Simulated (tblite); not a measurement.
# Geometry relaxation, with input and output: C$_{2}$H$_{2}$F$_{2}$NO

- system: C$_{2}$H$_{2}$F$_{2}$NO, multiplicity 2, SMILES O=CN[C](F)F
- method: GFN2-xTB geometry optimisation, gas phase (tblite 0.8.0)

It belongs to a series of runs on one base structure; here: X = H replaced by NHCHO.

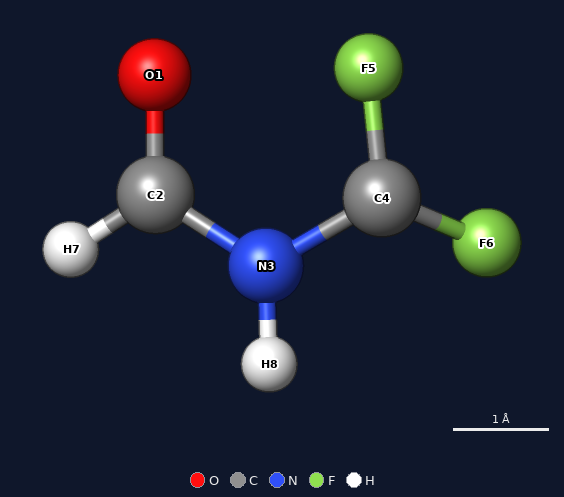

Fig. 1: The structure as given in the input (ball-and-stick view, seen on its broad side; atoms are numbered from 1 in the order of the input). Bond lengths as drawn: C–F 1.38 Å, C–H 1.09 Å, C–N 1.41 to 1.46 Å, C–O 1.26 Å and H–N 1.04 Å.

### Input file
```
{"job": {"kind": "relax", "xc": "GFN2-xTB", "basis": "xTB"}, "charge": 0, "multiplicity": 2}
O      1.035600     1.530400     0.136100
C      1.182400     0.296000    -0.052700
N      0.088700    -0.586300    -0.201700
C     -1.259500    -0.036700    -0.172300
F     -1.286600     1.321600     0.046200
F     -2.108200    -0.749900     0.656300
H      2.173100    -0.158900    -0.085600
H      0.183500    -1.606800    -0.350900
```

The first line tells a small driver script what to run in tblite; the rest is the geometry in Å.

Run on 1 CPU thread, shared host.

Command:
```bash
OMP_NUM_THREADS=1 python <driver script> task.json out
```

### What the program printed
```
step      E/eV     max force
  0    -589.27144    4.317
  1    -589.48759    4.893
  2    -589.66370    1.022
  3    -589.70679    0.534
  4    -589.73182    0.481
  5    -589.75021    0.444
  6    -589.77862    0.538
  7    -589.79689    0.414
  8    -589.80950    0.334
  9    -589.81908    0.417
 10    -589.82600    0.368
 11    -589.82933    0.159
 12    -589.83063    0.111
 13    -589.83155    0.121
 14    -589.83270    0.163
 15    -589.83379    0.121
 16    -589.83462    0.086
 17    -589.83530    0.083
 18    -589.83617    0.143
 19    -589.83760    0.186
 20    -589.83974    0.176
 21    -589.84206    0.136
 22    -589.84390    0.113
 23    -589.84533    0.151
 24    -589.84729    0.181
 25    -589.85024    0.149
 26    -589.85294    0.149
 27    -589.85472    0.120
 28    -589.85589    0.098
 29    -589.85669    0.117
 30    -589.85759    0.090
 31    -589.85860    0.091
 32    -589.85973    0.131
 33    -589.86055    0.110
 34    -589.86187    0.079
 35    -589.86306    0.063
 36    -589.86377    0.070
 37    -589.86429    0.122
 38    -589.86462    0.084
 39    -589.86557    0.077
 40    -589.86640    0.083
 41    -589.86704    0.061
 42    -589.86726    0.056
 43    -589.86749    0.041
 44    -589.86758    0.042
 45    -589.86769    0.026
 46    -589.86776    0.022
 47    -589.86782    0.021
 48    -589.86786    0.019
 49    -589.86787    0.009
```

### Trajectory as extended XYZ (Å, eV, eV/Å), 13 of the 50 frames kept, from step=0 to step=49
```
8
Properties=species:S:1:pos:R:3:forces:R:3 step=0 energy=-589.27144
O     1.0356    1.5304    0.1361    1.0020  -4.1470  -0.6580
C     1.1824    0.2960   -0.0527   -1.6000   3.2090   0.5580
N     0.0887   -0.5863   -0.2017   -0.9070   1.4110   0.0950
C    -1.2595   -0.0367   -0.1723    1.6580  -0.0140   0.9990
F    -1.2866    1.3216    0.0462   -0.8020  -2.2940  -0.1730
F    -2.1082   -0.7499    0.6563    0.8710   1.0470  -0.9190
H     2.1731   -0.1589   -0.0856   -0.1580  -0.2950  -0.1090
H     0.1835   -1.6068   -0.3509   -0.0630   1.0840   0.2070
8
Properties=species:S:1:pos:R:3:forces:R:3 step=4 energy=-589.73182
O     1.0679    1.4871    0.1276    0.2280   0.0080   0.0040
C     1.1620    0.3039   -0.0448    0.2000   0.4140   0.0770
N     0.0819   -0.5406   -0.1966    0.1060   0.1930   0.1320
C    -1.2012   -0.0540   -0.1460   -0.1810   0.1040  -0.1480
F    -1.3397    1.2468    0.0433   -0.3560   0.1170  -0.0380
F    -2.0791   -0.7146    0.6241   -0.0760  -0.2870   0.0580
H     2.1389   -0.1856   -0.0964   -0.0170  -0.4610  -0.1350
H     0.1784   -1.5336   -0.3359    0.0960  -0.0860   0.0480
8
Properties=species:S:1:pos:R:3:forces:R:3 step=8 energy=-589.80950
O     1.1494    1.5148    0.1317    0.3170  -0.1040  -0.0020
C     1.1999    0.3321   -0.0353   -0.1250  -0.2150  -0.0990
N     0.0910   -0.4856   -0.1656   -0.1930  -0.0060   0.0020
C    -1.2153   -0.0514   -0.1542   -0.1210   0.0430   0.1420
F    -1.4517    1.2374    0.0308    0.0160   0.0780  -0.0720
F    -2.0698   -0.7624    0.6091    0.0360  -0.1960  -0.0970
H     2.1080   -0.2918   -0.1317    0.0340   0.2750   0.0360
H     0.1975   -1.4838   -0.3094    0.0350   0.1250   0.0900
8
Properties=species:S:1:pos:R:3:forces:R:3 step=12 energy=-589.83063
O     1.2167    1.5092    0.1314    0.0090   0.0260  -0.0200
C     1.2035    0.3259   -0.0419    0.0630   0.0330   0.0060
N     0.0756   -0.4614   -0.1543    0.0400   0.0090  -0.0220
C    -1.2340   -0.0454   -0.1434    0.0150  -0.0120  -0.0170
F    -1.4934    1.2422    0.0203   -0.0250  -0.0490   0.0600
F    -2.0677   -0.8052    0.5921   -0.0600   0.0120  -0.0440
H     2.1036   -0.3004   -0.1420    0.0500   0.0090  -0.0200
H     0.2047   -1.4555   -0.2868   -0.0910  -0.0290   0.0570
8
Properties=species:S:1:pos:R:3:forces:R:3 step=16 energy=-589.83462
O     1.2421    1.5129    0.1256   -0.0430   0.0290  -0.0190
C     1.2170    0.3293   -0.0436   -0.0310  -0.0390  -0.0250
N     0.0790   -0.4504   -0.1535   -0.0260  -0.0250   0.0430
C    -1.2346   -0.0466   -0.1434    0.0030   0.0440  -0.0060
F    -1.5157    1.2334    0.0326    0.0140   0.0520   0.0430
F    -2.0780   -0.8168    0.5721    0.0460  -0.0280  -0.0670
H     2.1129   -0.3020   -0.1510    0.0100  -0.0150  -0.0100
H     0.1864   -1.4503   -0.2633    0.0260  -0.0180   0.0410
8
Properties=species:S:1:pos:R:3:forces:R:3 step=20 energy=-589.83974
O     1.2315    1.5139    0.1056   -0.0240  -0.1600  -0.0700
C     1.2189    0.3254   -0.0545    0.0080   0.0880   0.0280
N     0.0793   -0.4566   -0.1419    0.0830   0.0410   0.0160
C    -1.2287   -0.0308   -0.1474    0.0380  -0.0170   0.0250
F    -1.5105    1.2434    0.0729    0.0530  -0.0550   0.0340
F    -2.0800   -0.8311    0.5225   -0.0460   0.0050  -0.0510
H     2.1304   -0.2908   -0.1599   -0.1600  -0.0080  -0.0020
H     0.1682   -1.4640   -0.2220    0.0480   0.1070   0.0200
8
Properties=species:S:1:pos:R:3:forces:R:3 step=24 energy=-589.84729
O     1.2476    1.5168    0.0603    0.0850   0.1540  -0.0410
C     1.2296    0.3269   -0.0676   -0.0410  -0.0030  -0.0130
N     0.0860   -0.4402   -0.1077   -0.0780  -0.0420   0.0250
C    -1.2171   -0.0117   -0.1458   -0.0640  -0.0440   0.0010
F    -1.5272    1.2406    0.1427    0.0600  -0.0070   0.0470
F    -2.0890   -0.8671    0.4191   -0.0840   0.0220  -0.0210
H     2.1198   -0.3081   -0.1848    0.0440  -0.0090   0.0380
H     0.1594   -1.4478   -0.1407    0.0780  -0.0720  -0.0370
8
Properties=species:S:1:pos:R:3:forces:R:3 step=29 energy=-589.85669
O     1.2409    1.5303   -0.0071   -0.0360  -0.0940  -0.0590
C     1.2204    0.3337   -0.0834    0.0490  -0.0030  -0.0010
N     0.0842   -0.4525   -0.0750    0.0380   0.0180   0.0130
C    -1.2126   -0.0058   -0.1436   -0.0150   0.0170   0.0350
F    -1.4847    1.2336    0.2353   -0.0710  -0.0400   0.0210
F    -2.1321   -0.8705    0.3194    0.0220   0.0490  -0.0110
H     2.1178   -0.2977   -0.1814   -0.0010  -0.0040   0.0550
H     0.1751   -1.4617   -0.0888    0.0140   0.0570  -0.0530
8
Properties=species:S:1:pos:R:3:forces:R:3 step=33 energy=-589.86055
O     1.2482    1.5279   -0.0512    0.0340   0.0170  -0.0510
C     1.2281    0.3304   -0.0921   -0.0470   0.0420   0.0260
N     0.0866   -0.4447   -0.0515   -0.0340  -0.0200  -0.0190
C    -1.2114    0.0031   -0.1376   -0.0190   0.0060   0.0560
F    -1.5053    1.2254    0.2809    0.0160  -0.0280   0.0000
F    -2.1452   -0.8736    0.2718    0.1060   0.0140  -0.0260
H     2.1215   -0.3080   -0.1687    0.0090  -0.0010   0.0460
H     0.1866   -1.4512   -0.0763   -0.0630  -0.0300  -0.0320
8
Properties=species:S:1:pos:R:3:forces:R:3 step=37 energy=-589.86429
O     1.2415    1.5267   -0.1423    0.0110   0.0370  -0.0060
C     1.2288    0.3289   -0.1040    0.0180  -0.0210  -0.0230
N     0.0891   -0.4457   -0.0230    0.0260   0.0170  -0.0220
C    -1.1998    0.0225   -0.1202    0.0380   0.0120  -0.0910
F    -1.5067    1.2109    0.3752    0.0210   0.0460   0.0480
F    -2.1478   -0.8752    0.1758   -0.0520  -0.0980   0.0500
H     2.1304   -0.3038   -0.1344   -0.0410  -0.0130   0.0500
H     0.1735   -1.4549   -0.0516   -0.0200   0.0200  -0.0040
8
Properties=species:S:1:pos:R:3:forces:R:3 step=41 energy=-589.86704
O     1.2521    1.5286   -0.1504   -0.0190   0.0530  -0.0090
C     1.2287    0.3321   -0.1036   -0.0010  -0.0410   0.0170
N     0.0876   -0.4406   -0.0378   -0.0290   0.0060  -0.0530
C    -1.2051    0.0208   -0.1284   -0.0200  -0.0050   0.0080
F    -1.5060    1.2095    0.3727    0.0150   0.0180   0.0110
F    -2.1391   -0.8833    0.2067    0.0000  -0.0190  -0.0030
H     2.1225   -0.3084   -0.0999    0.0440  -0.0310   0.0080
H     0.1684   -1.4494   -0.0838    0.0100   0.0180   0.0200
8
Properties=species:S:1:pos:R:3:forces:R:3 step=45 energy=-589.86769
O     1.2490    1.5286   -0.1652    0.0080  -0.0220   0.0060
C     1.2287    0.3317   -0.1048   -0.0020   0.0140  -0.0110
N     0.0859   -0.4394   -0.0464    0.0090  -0.0050  -0.0180
C    -1.2068    0.0234   -0.1281    0.0040   0.0060  -0.0030
F    -1.5001    1.2078    0.3891   -0.0160  -0.0110   0.0060
F    -2.1390   -0.8862    0.1986    0.0080   0.0210   0.0020
H     2.1255   -0.3082   -0.0865   -0.0240   0.0080   0.0050
H     0.1658   -1.4482   -0.0812    0.0130  -0.0110   0.0110
8
Properties=species:S:1:pos:R:3:forces:R:3 step=49 energy=-589.86787
O     1.2502    1.5283   -0.1708    0.0010   0.0070   0.0010
C     1.2283    0.3321   -0.1071   -0.0030  -0.0050  -0.0030
N     0.0860   -0.4392   -0.0514   -0.0060   0.0000   0.0050
C    -1.2065    0.0251   -0.1286   -0.0050   0.0000  -0.0080
F    -1.5010    1.2053    0.3983    0.0020  -0.0040   0.0020
F    -2.1394   -0.8852    0.1930    0.0060   0.0020   0.0010
H     2.1233   -0.3088   -0.0819    0.0060  -0.0010  -0.0010
H     0.1682   -1.4483   -0.0760   -0.0020   0.0020   0.0020
```

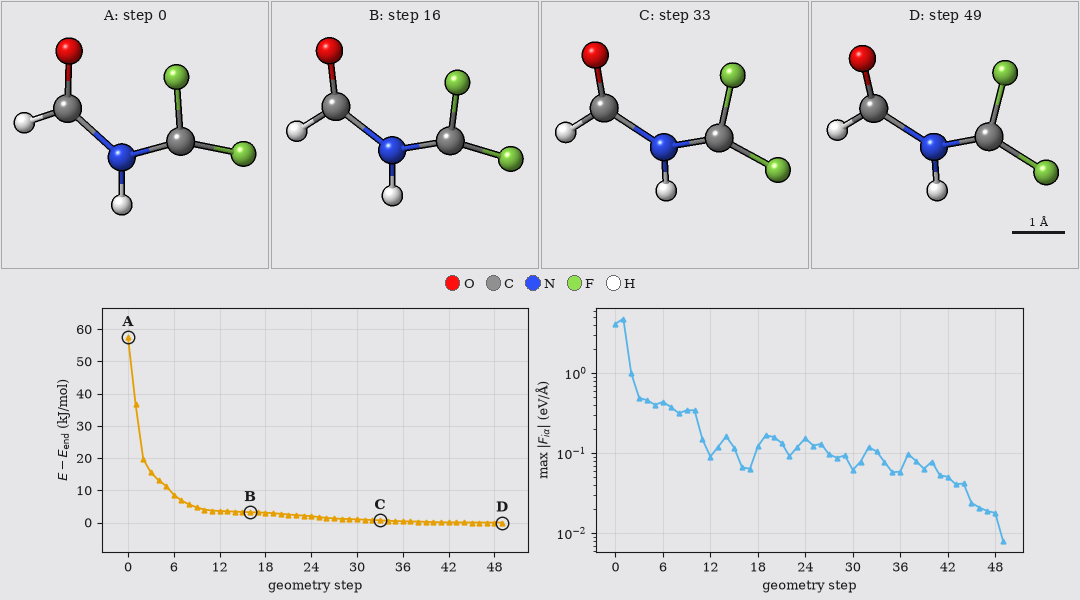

Fig. 2: Frames of the relaxation (ball-and-stick view, seen at a tilt) above the curves, on which the letters mark them (steps are counted from 0).

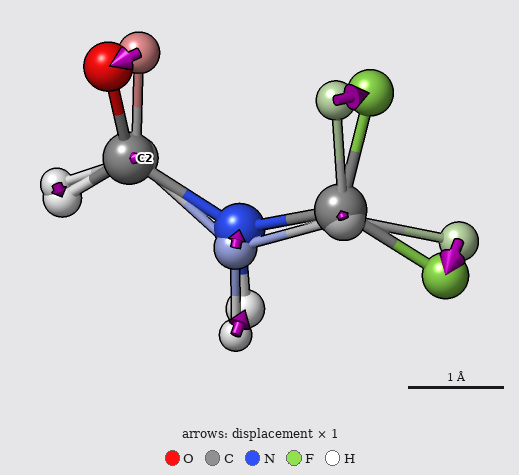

Fig. 3: Start (faint) and end (solid) with the displacements as pink arrows, at true length (ball-and-stick view, seen at a tilt). The two geometries are laid on each other by the best rigid fit. F6 moves most after the best rigid fit: 0.47 Å. By element the largest moves are F 0.47 Å, O 0.38 Å, H 0.31 Å, N 0.21 Å, C 0.10 Å. Distances before and after: N3–C4 1.456 → 1.376 Å, O1–C2 1.257 → 1.198 Å, C4–F5 1.376 → 1.326 Å, C4–F6 1.384 → 1.343 Å. Among the angles that change: C2–N3–C4 118.6° → 126.0°, N3–C4–F5 113.2° → 119.1°, N3–C2–H7 116.1° → 110.3°. Over 49 geometry steps the energy falls by 57.5 kJ/mol. Largest force component: 4.1 eV/Å at the start, 0.008 eV/Å at the end. (Atoms are counted from 1 in the order of the input.)

### Key numbers

- outcome: converged
- total energy: −589.8679 eV
- peak memory: 0.17 GiB

The GFN2-xTB geometry optimisation behind this (8 atoms in its input) took 0.16 s of wall time on one thread of Arm Neoverse V1. The machine was shared with other jobs, which can slow a run.
